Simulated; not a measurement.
**Zr2TiB2: a trial structure relaxed**

Where does this trial cell of Zr2TiB2 go when cell and atoms are let free?

Computed with an electronic-structure code (DFT PBE, scalar-relativistic, plane waves, PAW, unless a step's input says otherwise).

## (1) Starting point

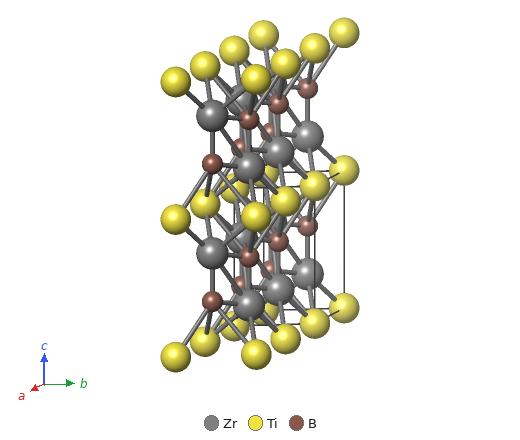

The starting structure, seen slightly off an axis (zirconium grey, titanium yellow, boron brown). 3×1×2 cells are drawn. Atoms on the faces are drawn again on the opposite ones.

As a file:

```cif
data_structure
_symmetry_space_group_name_H-M 'P 1'
_symmetry_Int_Tables_number 1
_cell_length_a 3.3823
_cell_length_b 3.3823
_cell_length_c 5.8352
_cell_angle_alpha 90.000
_cell_angle_beta 90.000
_cell_angle_gamma 120.000
_cell_volume 57.81
loop_
_atom_site_label
_atom_site_type_symbol
_atom_site_fract_x
_atom_site_fract_y
_atom_site_fract_z
_atom_site_occupancy
Zr1 Zr 0.33333 0.66667 0.29000 1
Zr2 Zr 0.66667 0.33333 0.71000 1
Ti1 Ti 0.00000 0.00000 0.00000 1
B1 B 0.33333 0.66667 0.64000 1
B2 B 0.66667 0.33333 0.36000 1
```

The cell is invented: species swapped into a database cell of Sm2SO2 (P-3m1, No. 164), with Zr on the Sm sites, Ti on the S sites and B on the O sites. Lengths come from tabulated atomic sizes and are only a guess.

## (2) Probe: one point on a coarse mesh

Contents of input.yaml:

```yaml
crystal:
  lattice:
    - [3.38225066, 0.0, 0.0]
    - [-1.69112533, 2.92911499, 0.0]
    - [0.0, 0.0, 5.83515128]
  atoms:
    - { symbol: Zr, position: [0.33333333, 0.66666667, 0.28999999] }
    - { symbol: Zr, position: [0.66666667, 0.33333333, 0.71000001] }
    - { symbol: Ti, position: [0.0, 0.0, 0.0] }
    - { symbol: B, position: [0.33333333, 0.66666667, 0.63999999] }
    - { symbol: B, position: [0.66666667, 0.33333333, 0.36000001] }
basis:
  ecutwfc: 420
kpoints:
  mp_grid: { grid: [6, 6, 4] }
hamiltonian:
  xc: pbe
scf:
  occupations: { method: gaussian, width: 0.1 }
  lower_state_search: "off"
output:
  forces: true
  stress: true
  eigenvalues: true
```

The run is started by

```sh
> dft run input.yaml --threads 1 --pin off --max-ram 2560MiB --backend cpu --events-out ev --progress --plain --runs-dir out
```

What it wrote (excerpt; [...] marks lines left out):

```text
Warning: RAYON_NUM_THREADS=1 ignored (pool sized by the plan → 1); use --threads N
[...]
Pseudopotentials: kind: paw
Pseudopotential: Zr, paw, valence charge 12, recommended cutoff 420 eV (normal), Zr.paw
Pseudopotential: Ti, paw, valence charge 12, recommended cutoff 420 eV (normal), Ti.paw
Pseudopotential: B, paw, valence charge 3, recommended cutoff 420 eV (normal), B.paw
Functional definition: PBE
[...]
Crystal: 5 atoms, lattice volume = 57.809 Å³
Basis set: ecut = 420 eV, 1135 PW (Γ), exchange–correlation on 48×48×80 points (8 copies of the dense FFT grid, shifted against one another)
Bands: 26, of which v1, the nominal top of the filled ones, is band 21 counted from 1 (20 counted from 0)
Symmetry: 12 space group operations
[...]
SCF converged after 7 iterations
Free energy (F): -11170.456501 eV
[...]
E sigma→0 (E₀):  -11170.447247 eV
Entropy (-TS):   -0.018508 eV (-3.702 meV/atom)
Fermi energy:    17.923339 eV
[...]
--- Forces (eV/Å), atoms counted from 1 ---
  atom   1  Zr    -0.00000000    -0.00000000    -3.19017558
  atom   2  Zr     0.00000000     0.00000000     3.19017558
  atom   3  Ti     0.00000000    -0.00000000     0.00000000
  atom   4  B      0.00000000     0.00000000     1.75162088
  atom   5  B     -0.00000000     0.00000000    -1.75162088
[...]
--- Stress (GPa, compression-positive) ---
       92.449512      -0.000000       0.000000
       -0.000000      92.449512       0.000000
        0.000000      -0.000000      70.455496
  P = ⅓ Tr σ = 85.1182 GPa (851.182 kbar)
--- Band table (eV; the first three rows and the last of 24) ---
[... band rows left out ...]
[...]
```

It took 2.1 s on 1 thread of Arm Neoverse V2, shared host; peak memory 0.35 GiB.

Read-out: pressure 85.1 GPa, largest force 3.19 eV/Å, gap on this mesh none (metal). A guess like this is first relaxed loosely on the coarse mesh.

(Continued in part 2 of 3.)
